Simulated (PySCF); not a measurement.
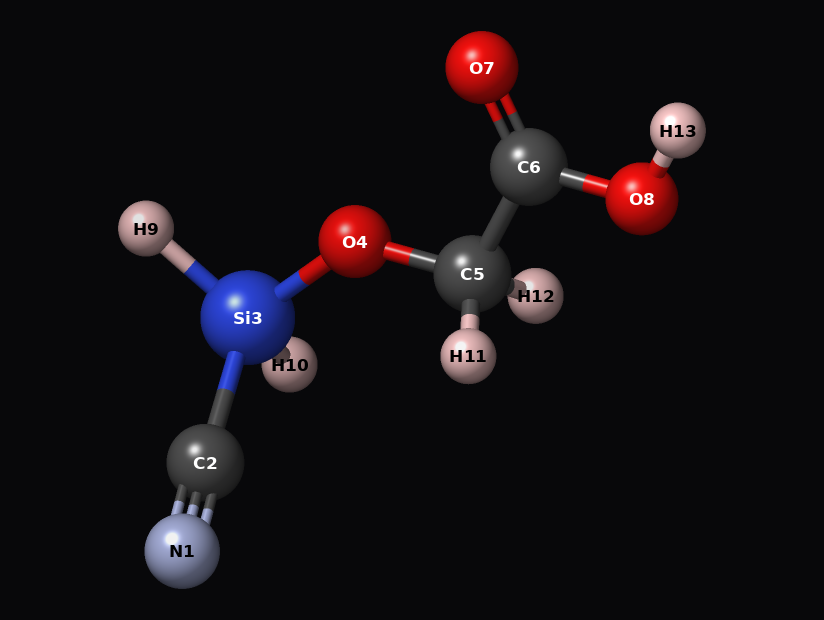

The geometry was computed by an optimisation with GFN2-xTB. No frequency run is at hand to confirm it as a minimum. Properties computed with B3LYP/pcJ-1 indirect spin-spin coupling, non-relativistic, gas phase (PySCF 2.14.0). Isotopes: 13C, 1H, 15N, 17O, 29Si.

Give the spin–spin coupling constants of these pairs, with the number of bonds between them: N1/C2, C2/Si3, Si3/H9, Si3/O4, Si3/H10, N1/Si3, Si3/C5, N1/H10, Si3/H11, Si3/C6, Si3/H12.

| pair | bonds apart | J (Hz) |
| --- | --- | --- |
| N1, C2 | 1 | −15.9 |
| C2, Si3 | 1 | −66.4 |
| Si3, H9 | 1 | −305.1 |
| Si3, O4 | 1 | −26.6 |
| Si3, H10 | 1 | −263.6 |
| N1, Si3 | 2 | −1.9 |
| Si3, C5 | 2 | 2.3 |
| N1, H10 | 3 | −1.2 |
| Si3, H11 | 3 | −2.1 |
| Si3, C6 | 3 | −9.2 |
| Si3, H12 | 3 | −0.6 |

The geometry is semi-empirical. Around Si such bond lengths and angles can be off by a tenth of an ångström or more and by several degrees, and values that hang on the shape move with them.

Time and hardware: the B3LYP/pcJ-1 indirect spin-spin coupling run behind this (13 atoms in its input) took 62 s on one thread of Arm Neoverse V1, with a peak memory of 1.1 GiB. The host was shared, so the time is rough.
